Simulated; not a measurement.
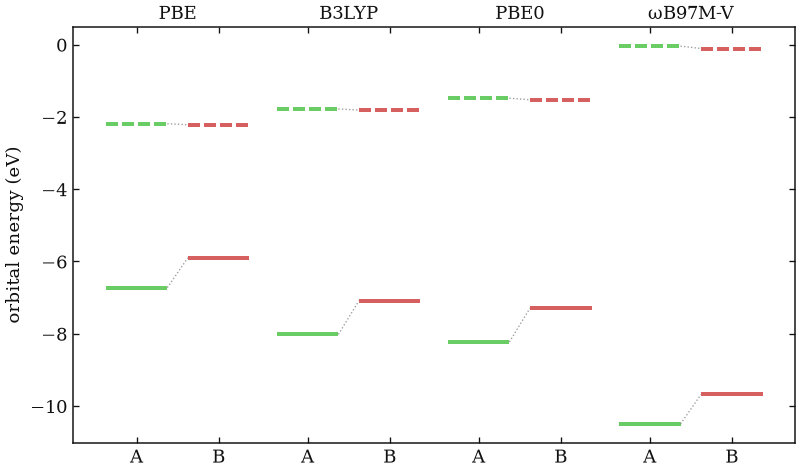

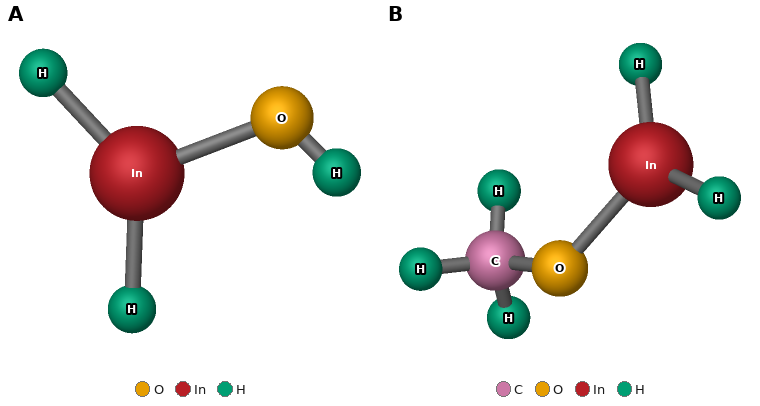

One change: A, InH₃O (SMILES [OH][InH2]), becomes B, CH₅InO (SMILES C[O][InH2]). H on O is replaced by CH₃. HOMO (solid) and LUMO (dashed) computed in def2-TZVPP at PBE0-D4/def2-TZVP geometries, both minima by their frequencies, gas phase.

Q: What does the change do to HOMO and LUMO?

A: PBE: the HOMO rises by 0.83 eV, the LUMO falls by 0.03 eV, and the separation goes from 4.54 to 3.68 eV. B3LYP: the HOMO rises by 0.93 eV, the LUMO falls by 0.03 eV, and the separation goes from 6.24 to 5.28 eV. PBE0: the HOMO rises by 0.94 eV, the LUMO falls by 0.04 eV, and the separation goes from 6.74 to 5.77 eV. ωB97M-V: the HOMO rises by 0.82 eV, the LUMO falls by 0.07 eV, and the separation goes from 10.46 to 9.57 eV.

Q: Do the functionals agree on the effect?

A: They agree on the direction for both levels; the HOMO shift lies between 0.82 and 0.94 eV and the LUMO shift between −0.07 and −0.03 eV, while the separations themselves differ by up to 5.9 eV between functionals.

Known limits of this run: core potentials past krypton; spin-orbit coupling is left out, and with In it can shift these values.
